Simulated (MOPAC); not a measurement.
# Run report: CH$_{3}$ClGeO$_{2}$, frequency calculation (part 1 of 2)

CH$_{3}$ClGeO$_{2}$, SMILES ClC1[O][GeH2][O]1, computed with MNDO, closed shell, COSMO solvent dmso (MOPAC 23.2.5).

The geometry was optimised with MNDO.

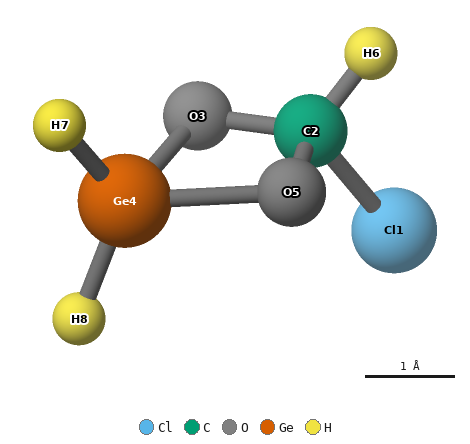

Figure 1. The structure (ball-and-stick view, seen at a tilt; atoms are numbered from 1 in the order of the input). Sticks mark near contacts.

Input (mol.mop)
```
MNDO THERMO(298,598,100) FORCE EPS=46.8 THREADS=1 AUX(PRECISION=6)
job CH3ClGeO2

Cl    -1.136891 1     2.284900 1     0.181057 1
C      0.250041 1     0.979549 1     0.428641 1
O     -0.275822 1    -0.118110 1     1.039968 1
Ge    -0.064002 1    -1.285165 1    -0.441441 1
O      0.595129 1     0.461866 1    -0.782651 1
H      0.995931 1     1.593653 1     0.980449 1
H      0.997268 1    -2.301093 1    -0.262546 1
H     -1.316898 1    -1.623567 1    -1.151550 1
```

Machine: 1 thread of Arm Neoverse N1, 60 GiB of memory available, shared host.

Launch command:
```bash
mopac mol.mop
```

What the program printed
```
MOPAC v23.2.5
MNDO CALCULATION RESULTS

 *  MNDO       - The MNDO Hamiltonian to be used
 *  EPS=46.8   - USE COSMO IMPLICIT SOLVATION MODEL
 *  FORCE      - FORCE CALCULATION SPECIFIED
 *  THREADS=1  - MULTI-THREADING NOT USED
 *  AUX        - OUTPUT AUXILIARY INFORMATION
 *  THERMO     - THERMODYNAMIC QUANTITIES TO BE CALCULATED
MNDO THERMO(298,598,100) FORCE EPS=46.8 THREADS=1 AUX(PRECISION=6)
 job CH3ClGeO2

   ATOM   CHEMICAL          X               Y               Z
  NUMBER   SYMBOL      (ANGSTROMS)     (ANGSTROMS)     (ANGSTROMS)

     1      Cl         -1.13689100  *   2.28490000  *   0.18105700  *
     2       C          0.25004100  *   0.97954900  *   0.42864100  *
     3       O         -0.27582200  *  -0.11811000  *   1.03996800  *
     4      Ge         -0.06400200  *  -1.28516500  *  -0.44144100  *
     5       O          0.59512900  *   0.46186600  *  -0.78265100  *
     6       H          0.99593100  *   1.59365300  *   0.98044900  *
     7       H          0.99726800  *  -2.30109300  *  -0.26254600  *
     8       H         -1.31689800  *  -1.62356700  *  -1.15155000  *

          CARTESIAN COORDINATES

    NO.       ATOM           X           Y           Z

     1        Cl         -1.1369      2.2849      0.1811
     2         C          0.2500      0.9795      0.4286
     3         O         -0.2758     -0.1181      1.0400
     4        Ge         -0.0640     -1.2852     -0.4414
     5         O          0.5951      0.4619     -0.7827
     6         H          0.9959      1.5937      0.9804
     7         H          0.9973     -2.3011     -0.2625
     8         H         -1.3169     -1.6236     -1.1516

           Empirical Formula: C H3 O2 Cl Ge  =     8 atoms

      MOLECULAR POINT GROUP   :   Cs

      RHF CALCULATION, NO. OF DOUBLY OCCUPIED LEVELS = 15

          HEAT OF FORMATION =    -113.627630 KCALS/MOLE

          CARTESIAN COORDINATE DERIVATIVES

   NUMBER  ATOM         X            Y            Z

     1      Cl      0.006707    -0.079676    -0.147858
     2       C      0.282835    -0.542769    -0.252448
     3       O     -0.022687     0.423291     0.464588
     4      Ge     -0.248299    -0.083923     0.048011
     5       O     -0.013883     0.446235    -0.045066
     6       H     -0.107480    -0.117466    -0.099743
     7       H      0.111307     0.133318    -0.096058
     8       H     -0.008500    -0.179010     0.128574

 DIPOLE           X         Y         Z       TOTAL
 POINT-CHG.     7.193     2.752     3.855     8.613
 HYBRID        -0.338    -0.134    -0.193     0.412
 SUM            6.855     2.618     3.662     8.201

          GRADIENT NORM =   1.12152

                              **** WARNING ****

           GRADIENT IS VERY LARGE FOR A THERMO CALCULATION
           RESULTS ARE LIKELY TO BE INACCURATE IF THERE ARE
           ANY LOW-LYING VIBRATIONS (LESS THAN ABOUT 400CM-1)
           GRADIENT NORM SHOULD BE LESS THAN ABOUT 1.0 FOR THERMO
           TO GIVE ACCURATE RESULTS

          MOLECULAR WEIGHT =  155.08

          ROTATIONAL CONSTANTS IN CM(-1)

          A =    0.26533941   B =    0.04327234   C =    0.04249406

           PRINCIPAL MOMENTS OF INERTIA IN UNITS OF 10**(-40)*GRAM-CM**2

          A =      105.4979   B =      646.8971   C =      658.7450

          ORIENTATION OF MOLECULE IN FORCE CALCULATION

    NO.       ATOM         X         Y         Z

     1         Cl      -2.1567   -0.6816   -0.9634
     2          C      -0.2361   -0.6816   -0.9634
     3          O       0.2090    0.6057   -0.9634
     4         Ge       0.9642    0.5497    0.7767
     5          O       0.2088   -1.1102    0.2502
     6          H      -0.0437   -1.3144   -1.8581
     7          H       2.4441    0.5557    0.7929
     8          H       0.1979    1.2778    1.8117

    FIRST DERIVATIVES WILL BE USED IN THE CALCULATION OF SECOND DERIVATIVES

          ESTIMATED TIME TO COMPLETE CALCULATION =        0.75 SECONDS

    FOR POINT-GROUP Cs   THERE ARE   2 UNIQUE SYMMETRY FUNCTIONS.

 STEP:   1 TIME =     0.01 SECS, INTEGRAL =      0.01 TIME LEFT: 172799.97
 STEP:   2 TIME =     0.01 SECS, INTEGRAL =      0.02 TIME LEFT: 172799.96
 STEP:   3 TIME =     0.01 SECS, INTEGRAL =      0.03 TIME LEFT: 172799.96
 STEP:   4 TIME =     0.01 SECS, INTEGRAL =      0.04 TIME LEFT: 172799.95
 STEP:   5 TIME =     0.01 SECS, INTEGRAL =      0.05 TIME LEFT: 172799.93
 STEP:   6 TIME =     0.01 SECS, INTEGRAL =      0.06 TIME LEFT: 172799.92
 STEP:   7 TIME =     0.01 SECS, INTEGRAL =      0.07 TIME LEFT: 172799.91
 STEP:   8 TIME =     0.01 SECS, INTEGRAL =      0.08 TIME LEFT: 172799.90
 STEP:   9 TIME =     0.01 SECS, INTEGRAL =      0.09 TIME LEFT: 172799.89
 STEP:  10 TIME =     0.01 SECS, INTEGRAL =      0.11 TIME LEFT: 172799.88
 STEP:  11 TIME =     0.01 SECS, INTEGRAL =      0.12 TIME LEFT: 172799.87
 STEP:  12 TIME =     0.01 SECS, INTEGRAL =      0.13 TIME LEFT: 172799.86
 STEP:  13                       INTEGRAL =      0.13 TIME LEFT: 172799.86
 STEP:  14                       INTEGRAL =      0.13 TIME LEFT: 172799.86
 STEP:  15                       INTEGRAL =      0.13 TIME LEFT: 172799.86
 STEP:  16 TIME =     0.01 SECS, INTEGRAL =      0.14 TIME LEFT: 172799.85
 STEP:  17 TIME =     0.01 SECS, INTEGRAL =      0.14 TIME LEFT: 172799.84
 STEP:  18 TIME =     0.01 SECS, INTEGRAL =      0.15 TIME LEFT: 172799.83
 STEP:  19 TIME =     0.01 SECS, INTEGRAL =      0.16 TIME LEFT: 172799.82
 STEP:  20 TIME =     0.01 SECS, INTEGRAL =      0.17 TIME LEFT: 172799.81
 STEP:  21 TIME =     0.01 SECS, INTEGRAL =      0.18 TIME LEFT: 172799.80
 STEP:  22 TIME =     0.01 SECS, INTEGRAL =      0.19 TIME LEFT: 172799.79
 STEP:  23 TIME =     0.01 SECS, INTEGRAL =      0.20 TIME LEFT: 172799.78
 STEP:  24 TIME =     0.01 SECS, INTEGRAL =      0.21 TIME LEFT: 172799.77

(To convert to Hartree/Bohr^2, multiply by (10^(-21) x N x a0^2)/(4.184 x 627.51) =  0.0642)

           FORCE MATRIX IN MILLIDYNES/ANGSTROM

                 Cl  1       C  2       O  3      Ge  4       O  5       H  6
 ------------------------------------------------------------------------------
    Cl    1   2.665217
     C    2   0.873434  17.285420
     O    3   1.203987   7.587696  10.857352
    Ge    4   0.264863   2.052637   2.463412   7.896265
     O    5   1.199795   7.625224   2.513083   2.448700  10.857352
     H    6   0.697203   5.054136   0.816197   0.113172   0.810203   6.046162
     H    7   0.022856   0.058592   0.132448   2.456655   0.132759   0.005976
     H    8   0.018970   0.046061   0.136043   2.474397   0.141129   0.010835

                  H  7       H  8
 ------------------------------
     H    7   2.537010
     H    8   0.105373   2.562300

          HEAT OF FORMATION =    -113.627630 KCALS/MOLE

          ZERO POINT ENERGY      26.488 KCAL/MOL

           NORMAL COORDINATE ANALYSIS (Total motion = 1 Angstrom)

   Root No.       1         2         3         4         5         6         7         8

                 1 A'      1 A"      2 A'      2 A"      3 A'      3 A"      4 A"      4 A'

                 100.4     305.7     328.1     471.4     496.2     537.9     563.5     579.3

           1   -0.0392   -0.0000    0.1371   -0.0000   -0.0044    0.0000   -0.0000   -0.0541
           2   -0.0602   -0.0602    0.0222   -0.0035    0.0037   -0.0033   -0.0070   -0.0096
           3   -0.0851    0.0426    0.0314    0.0025    0.0051    0.0023    0.0050   -0.0136
           4   -0.0542    0.0000   -0.0199    0.0000    0.0364    0.0000    0.0000    0.0595
           5    0.0347    0.0892    0.0208    0.0107   -0.0252    0.0112    0.0017    0.0716
           6    0.0491   -0.0631    0.0294   -0.0076   -0.0356   -0.0079   -0.0012    0.1012
           7   -0.0835    0.1184   -0.0750    0.0364   -0.0006    0.0189    0.0817    0.1111
           8    0.0470    0.0489    0.0602   -0.0040   -0.0208    0.0061   -0.0114    0.0640
           9    0.0674   -0.0725    0.0403   -0.0215   -0.0173    0.0513    0.1169    0.0444
          10    0.0606   -0.0000   -0.0343   -0.0000   -0.0086   -0.0000    0.0000   -0.0334
          11    0.0028   -0.0138   -0.0306   -0.0081    0.0107   -0.0012    0.0346   -0.0250
          12    0.0039    0.0098   -0.0433    0.0057    0.0151    0.0009   -0.0245   -0.0353
          13   -0.0835   -0.1184   -0.0751   -0.0364   -0.0006   -0.0189   -0.0817    0.1111
          14    0.0479    0.0847    0.0180    0.0189   -0.0094   -0.0464   -0.1140    0.0206
          15    0.0668   -0.0220    0.0702    0.0109   -0.0254   -0.0228   -0.0282    0.0752
          16    0.0278    0.0000    0.1555    0.0000    0.0096    0.0000    0.0000    0.0022
          17    0.0416    0.0801    0.0349   -0.0072   -0.0258    0.0653    0.1318    0.0673
          18    0.0588   -0.0567    0.0494    0.0051   -0.0364   -0.0462   -0.0932    0.0951
          19    0.0635   -0.0000   -0.0279    0.0000   -0.0032    0.0000   -0.0000   -0.0242
          20   -0.1035   -0.2428   -0.1304    0.5339   -0.2278    0.1751   -0.0912   -0.1493
          21   -0.1463    0.1718   -0.1842   -0.3778   -0.3219   -0.1239    0.0646   -0.2110
          22    0.2227   -0.0000    0.1394    0.0000    0.3511    0.0000   -0.0000    0.0954
          23    0.0594    0.0899    0.0327   -0.1836    0.1341    0.4703   -0.3165    0.0234
          24    0.0839   -0.0636    0.0462    0.1299    0.1895   -0.3327    0.2239    0.0330

   Root No.       9        10        11        12        13        14        15        16

                 5 A'      6 A'      7 A'      8 A'      5 A"      9 A'      6 A"     10 A'

                 673.1     748.9     877.5    1207.2    1242.1    1484.3    1496.7    2068.6

           1   -0.0415   -0.0065    0.0038   -0.0179    0.0000    0.0071   -0.0000    0.0000
           2    0.0105    0.0007    0.0029    0.0038    0.0024    0.0002   -0.0018    0.0000
           3    0.0149    0.0009    0.0041    0.0054   -0.0017    0.0003    0.0013   -0.0000
           4    0.2519    0.0202   -0.0623   -0.0695    0.0000    0.1017    0.0000    0.0001
           5   -0.0485   -0.0052   -0.0947   -0.0139    0.0145    0.1480    0.2645    0.0003
           6   -0.0686   -0.0075   -0.1339   -0.0196   -0.0102    0.2092   -0.1871    0.0005
           7   -0.0616   -0.0005    0.0458    0.0172   -0.0188   -0.0464   -0.0379   -0.0003
           8    0.0325    0.0036   -0.1336    0.0025   -0.0601   -0.1597   -0.1255   -0.0003
           9    0.0299    0.0057    0.2302   -0.0117   -0.0280   -0.0006    0.0227   -0.0005
          10    0.0052   -0.0056   -0.0110    0.0013   -0.0000   -0.0027    0.0000   -0.0113
          11   -0.0065   -0.0066   -0.0121    0.0018   -0.0012   -0.0031    0.0032    0.0023
          12   -0.0093   -0.0094   -0.0172    0.0025    0.0008   -0.0044   -0.0023    0.0032
          13   -0.0616   -0.0005    0.0458    0.0172    0.0188   -0.0464    0.0379   -0.0003
          14    0.0173    0.0042    0.2615   -0.0118    0.0064    0.0526   -0.0631   -0.0003
          15    0.0406    0.0052   -0.0494   -0.0016    0.0660   -0.1508    0.1108   -0.0003
          16    0.2461    0.0342   -0.0076    0.8254    0.0000    0.2088   -0.0000   -0.0004
          17   -0.0368   -0.0028   -0.0831    0.0646    0.6834    0.1504   -0.3023    0.0004
          18   -0.0520   -0.0040   -0.1175    0.0913   -0.4835    0.2126    0.2139    0.0006
          19    0.0042   -0.0130    0.0036    0.0040   -0.0000   -0.0174    0.0000    0.6538
          20    0.0086    0.2698   -0.0293   -0.0102   -0.0014    0.0078   -0.0143    0.0063
          21    0.0121    0.3814   -0.0414   -0.0144    0.0010    0.0111    0.0101    0.0090
          22   -0.2110    0.3832   -0.0522   -0.0112   -0.0000    0.0189    0.0000    0.1708
          23   -0.0832    0.1284   -0.0165   -0.0006   -0.0010   -0.0074   -0.0130   -0.1640
          24   -0.1177    0.1817   -0.0233   -0.0008    0.0007   -0.0104    0.0092   -0.2319

   Root No.      17        18

                11 A'     12 A'

                2088.3    3259.6

           1   -0.0001    0.0009
           2   -0.0000   -0.0001
           3   -0.0000   -0.0002
           4    0.0018    0.0080
           5    0.0013   -0.0419
           6    0.0017   -0.0592
           7   -0.0010    0.0003
           8   -0.0012   -0.0008
           9   -0.0015   -0.0012
          10    0.0003    0.0001
          11   -0.0043    0.0000
          12   -0.0060    0.0001
          13   -0.0010    0.0003
          14   -0.0010   -0.0009
          15   -0.0016   -0.0011
          16   -0.0011   -0.1407
          17    0.0010    0.5266
          18    0.0014    0.7443
          19    0.3330   -0.0003
          20    0.0033    0.0002
          21    0.0046    0.0002
          22   -0.3344   -0.0001
          23    0.3221   -0.0000
          24    0.4553   -0.0000

           MASS-WEIGHTED COORDINATE ANALYSIS (NORMAL COORDINATES)

   Root No.       1         2         3         4         5         6         7         8

                 1 A'      1 A"      2 A'      2 A"      3 A'      3 A"      4 A"      4 A'

                 100.4     305.7     328.1     471.4     496.2     537.9     563.5     579.3

           1   -0.2027   -0.0000    0.6711   -0.0000   -0.0396    0.0000   -0.0000   -0.2895
           2   -0.3109   -0.3327    0.1086   -0.0281    0.0331   -0.0279   -0.0423   -0.0513
           3   -0.4395    0.2354    0.1535    0.0199    0.0466    0.0198    0.0299   -0.0725
           4   -0.1630    0.0000   -0.0566    0.0000    0.1919    0.0000    0.0000    0.1853
           5    0.1043    0.2867    0.0592    0.0500   -0.1329    0.0554    0.0058    0.2229
           6    0.1475   -0.2028    0.0837   -0.0354   -0.1877   -0.0392   -0.0041    0.3151
           7   -0.2897    0.4395   -0.2467    0.1962   -0.0034    0.1085    0.3303    0.3992
           8    0.1631    0.1816    0.1979   -0.0213   -0.1268    0.0349   -0.0460    0.2300
           9    0.2339   -0.2692    0.1327   -0.1157   -0.1053    0.2941    0.4727    0.1596
          10    0.4478   -0.0000   -0.2402   -0.0000   -0.1115   -0.0000    0.0000   -0.2557
          11    0.0204   -0.1089   -0.2146   -0.0933    0.1388   -0.0151    0.2982   -0.1913
          12    0.0288    0.0771   -0.3033    0.0661    0.1960    0.0107   -0.2110   -0.2704
          13   -0.2898   -0.4394   -0.2468   -0.1961   -0.0036   -0.1086   -0.3303    0.3991
          14    0.1663    0.3143    0.0592    0.1021   -0.0570   -0.2658   -0.4610    0.0739
          15    0.2318   -0.0817    0.2308    0.0586   -0.1543   -0.1308   -0.1140    0.2701
          16    0.0242    0.0000    0.1283    0.0000    0.0147    0.0000    0.0000    0.0020
          17    0.0362    0.0746    0.0288   -0.0098   -0.0394    0.0940    0.1337    0.0607
          18    0.0512   -0.0528    0.0408    0.0069   -0.0556   -0.0665   -0.0946    0.0858
          19    0.0553   -0.0000   -0.0230    0.0000   -0.0049    0.0000   -0.0000   -0.0219
          20   -0.0901   -0.2262   -0.1076    0.7230   -0.3480    0.2519   -0.0926   -0.1346
          21   -0.1274    0.1600   -0.1520   -0.5116   -0.4917   -0.1782    0.0655   -0.1903
          22    0.1939   -0.0000    0.1150    0.0000    0.5363    0.0000   -0.0000    0.0861
          23    0.0517    0.0837    0.0270   -0.2487    0.2048    0.6763   -0.3212    0.0211
          24    0.0731   -0.0593    0.0381    0.1759    0.2895   -0.4785    0.2272    0.0297

   Root No.       9        10        11        12        13        14        15        16

                 5 A'      6 A'      7 A'      8 A'      5 A"      9 A'      6 A"     10 A'

                 673.1     748.9     877.5    1207.2    1242.1    1484.3    1496.7    2068.6
```

Timing: the MOPAC run behind this (8 atoms in its input) took 0.32 s of wall time on one thread of Arm Neoverse N1. The machine was shared with other jobs.
